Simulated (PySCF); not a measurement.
## Electronic structure of C₃H₆F₄N₂Si in real space

```xyz
16

N     2.6200    0.1224    1.2804
Si    1.5528   -0.3643    0.0353
F     2.3230   -0.1085   -1.3532
N     0.2605    0.7690    0.0608
C    -0.7532    0.8116   -0.9458
C    -1.8861   -0.1708   -0.7769
F    -2.6242   -0.3527   -1.8907
C    -2.2260   -0.8570    0.3055
F    -1.6034   -0.7646    1.4784
F    -3.2276   -1.7243    0.3877
H     3.5869   -0.1418    1.1963
H     2.3261    0.0648    2.2397
H     1.1657   -1.7680   -0.0583
H    -0.0455    1.1232    0.9518
H    -0.2906    0.5921   -1.9129
H    -1.1861    1.8195   -1.0094
```

Geometry: GFN2-xTB.

Level of theory: PBE0/pcSseg-1, SCF density, gas phase, non-relativistic (PySCF 2.14.0).

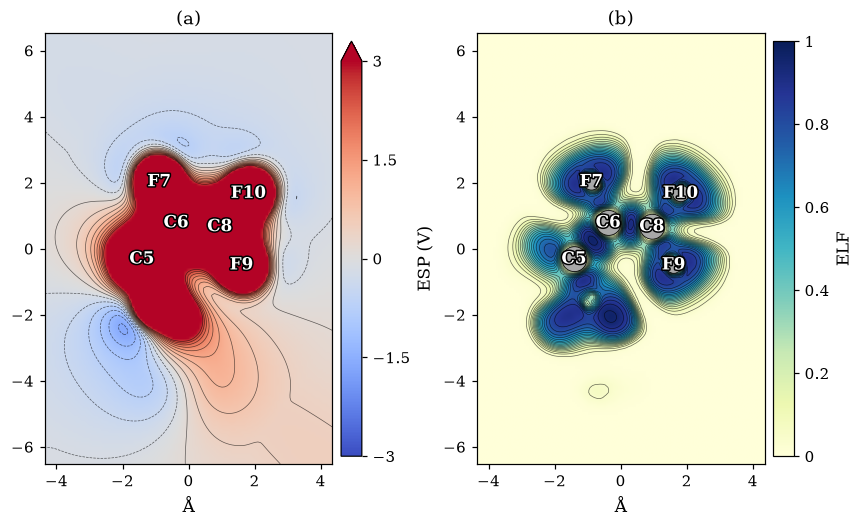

Figure 1. (a) molecular electrostatic potential; (b) ELF on the plane of atoms C5, C6 and C8. Grey discs cover the atomic cores in the ELF map.

Question: What do the fields say about this system?

Answer: The plane passes through C and F nuclei.
C–C (1.33 Å): the ELF peaks at about 0.90 between the atoms; a short, multiple covalent bond.
C–F (1.33 Å): the ELF peaks at about 0.85 between the atoms, as expected for a polar covalent bond.
C–C (1.51 Å): the ELF peaks at about 0.95 between the atoms; localised, covalent bonding.
The ELF also peaks beside N4, F9, F10 and F7, away from the bonds: lone-pair regions.
In this plane, outside the dense part of the molecule, the potential is most negative (−1.6 V) near N4, which lies off the plane.

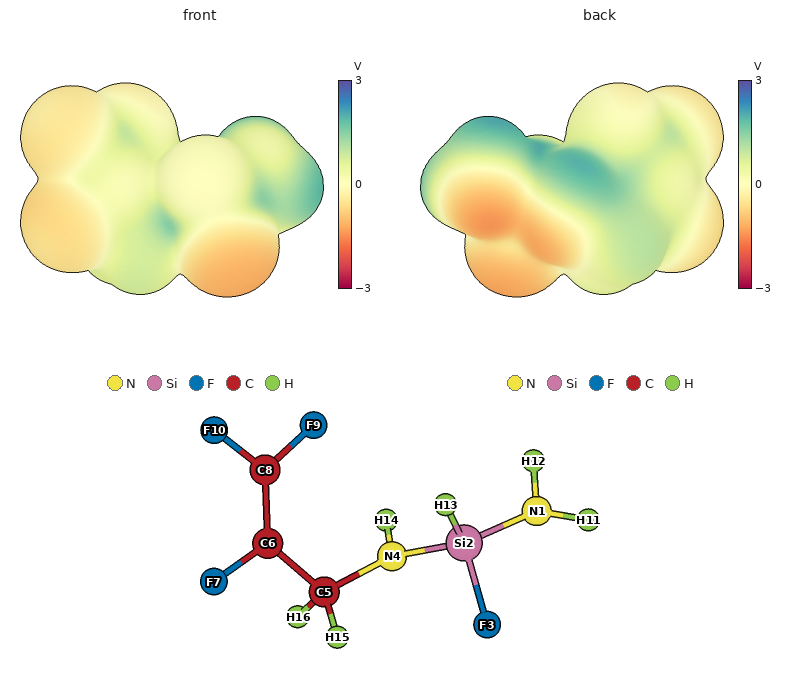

Figure 2. The molecular electrostatic potential painted on the density surface at 0.002 e/bohr³, seen from the front and from behind; the colour scale runs from red (negative) to blue (positive). The bare structure is drawn below in the same view.

Question: Describe the electrostatic potential map.

Answer: The most negative region (about −1.3 V) lies over N1, the most positive (about +2.0 V) over Si2, H12 and H14. N1 is a likely acceptor of a hydrogen bond.

Time and hardware: the PBE0/pcSseg-1 NMR shielding run behind this (16 atoms in its input) needed 81 s of wall time on one thread of Arm Neoverse N1, with a peak memory of 0.89 GiB. The host was shared with other jobs.
